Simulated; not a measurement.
# Charge states of Pt_Al in AlN

Pt on an Al site (Pt_Al) in AlN (F4̄3m), in a supercell of 54 atoms. The energies are r²SCAN results of an electronic-structure code. Formation energies are given with chemical potentials of the pure elements. For Al that is the Al-rich limit. Other conditions shift all charge states alike, by an amount that depends on the compounds of Pt too. The solid line is the lowest formation energy, dotted lines continue each charge state, and the slope is the charge.

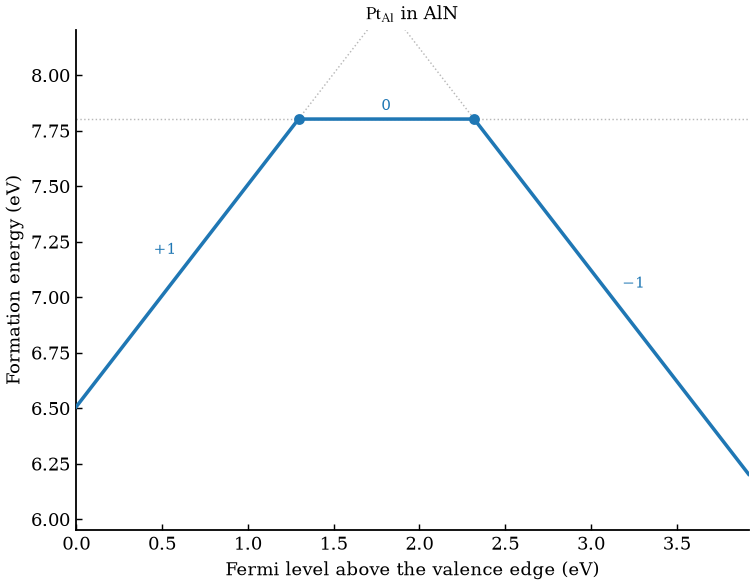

As the Fermi level rises through the gap, the lowest state goes +1 → 0 → −1. The transition levels are ε(+1/0) = 1.30 eV and ε(0/−1) = 2.32 eV above the valence edge.

Charge states from +1 to −1 were run. Charged states carry corrections for the periodic images and the potential's zero, of up to 0.71 eV. The gap is 3.92 eV in r²SCAN, as a rule still less than the measured one. Pt is taken from the pure element. If one of its compounds is more stable under these conditions, the defect costs more, by the same amount in every charge state. Whether AlN takes this structure at room conditions isn't tested here.

Unless a measurement is named, the values are calculated.

Measured cost of this study's runs, whether or not they are used above, all on 4 threads of Arm Neoverse V1, shared host:

| run | level | formula | atoms | charge | k-mesh | cutoff | runs | wall time |
| --- | --- | --- | --- | --- | --- | --- | --- | --- |
| relaxation of atoms | r2SCAN | Al26PtN27 | 54 | -1 | 1×1×1 | 500 eV | 1 | 2.3 min |
| relaxation of atoms | r2SCAN, spin-polarised | Al26PtN27 | 54 | 0 | 1×1×1 | 500 eV | 1 | 3.5 min |
| relaxation of atoms | r2SCAN | Al26PtN27 | 54 | +1 | 1×1×1 | 500 eV | 1 | 99 s |
| relaxation of atoms | r2SCAN, spin-polarised | Al26PtN27 | 54 | +1 | 1×1×1 | 500 eV | 1 | 6.3 min |
| relaxation of atoms | r2SCAN, spin-polarised | Al26PtN27 | 54 | -1 | 1×1×1 | 500 eV | 1 | 2.5 min |
| relaxation of atoms and bands | r2SCAN | AlN | 2 | 0 | 3×3×3 | 500 eV | 1 | 2.2 s |
| SCF, from a saved state | r2SCAN | Al26PtN27 | 54 | -1 | 2×2×2 | 500 eV | 1 | 50 s |
| SCF, from a saved state | r2SCAN, spin-polarised | Al26PtN27 | 54 | 0 | 2×2×2 | 500 eV | 4 | 2.8 to 8.8 min each |
| SCF and fields at the nuclei, from a saved state | r2SCAN, spin-polarised | Al26PtN27 | 54 | 0 | 2×2×2 | 500 eV | 1 | 2.1 min |
| SCF, from a saved state | r2SCAN | Al26PtN27 | 54 | +1 | 2×2×2 | 500 eV | 1 | 56 s |
| SCF and fields at the nuclei, from a saved state | r2SCAN, spin-polarised | Al26PtN27 | 54 | +1 | 2×2×2 | 500 eV | 1 | 2.6 min |
| SCF and fields at the nuclei, from a saved state | r2SCAN, spin-polarised | Al26PtN27 | 54 | -1 | 2×2×2 | 500 eV | 1 | 2.1 min |
| SCF and bands | r2SCAN | AlN | 2 | 0 | 6×6×6 | 500 eV | 1 | 1.8 s |
| place-levels (post-processing) | r2SCAN | Al26PtN27 | 54 | 0 | – | – | 1 | 0.6 s |

Each time is that of one step. Some steps read the files of earlier runs, which need not all be listed here.
